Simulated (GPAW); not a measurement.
# Electron transmission: one Ru atom in an In chain

The transmission of one Ru atom in an In chain, at zero bias (RPBE in GPAW, DZP basis). The grey steps count the channels that the perfect lead has open at each energy, the most that could pass. The atoms stand where they were built, without relaxation. Spin–orbit coupling is left out. Both spins are treated alike.

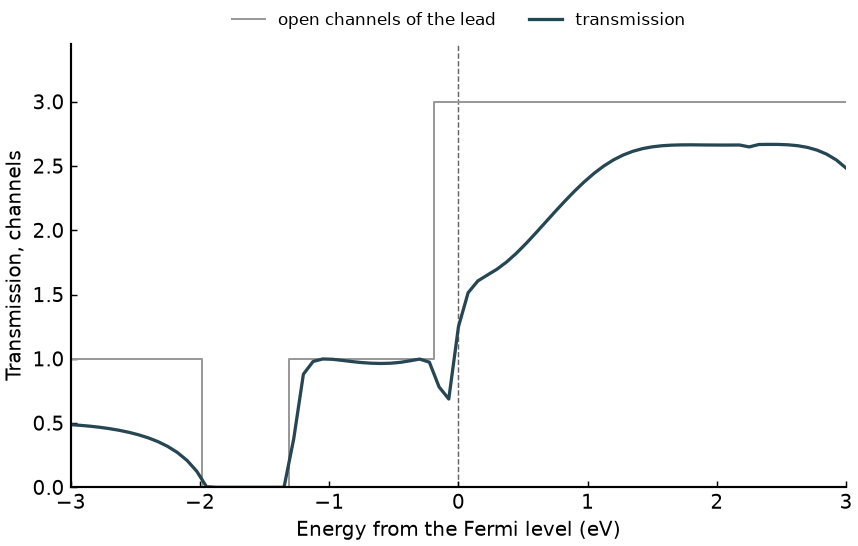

At the Fermi level the lead offers three channels for each spin, of which 1.25 get through. That makes a conductance of 1.25 G₀ (G₀ = 2e²/h) at low temperature; averaged over the energies that count at 77 K it is 1.22 G₀. From −1.1 to −0.2 eV over 95 % of what the lead offers passes. The leads are straight, evenly spaced chains, which a free chain of such atoms needn't be.

Unless a measurement is named, the values are calculated.

Measured cost: 56 s on 1 thread of Arm Neoverse V2, shared host (GPAW, transmission, RPBE, LCAO, In10Ru, 11 atoms, k-mesh 1×1×3, basis dzp, transverse mesh 1×1).
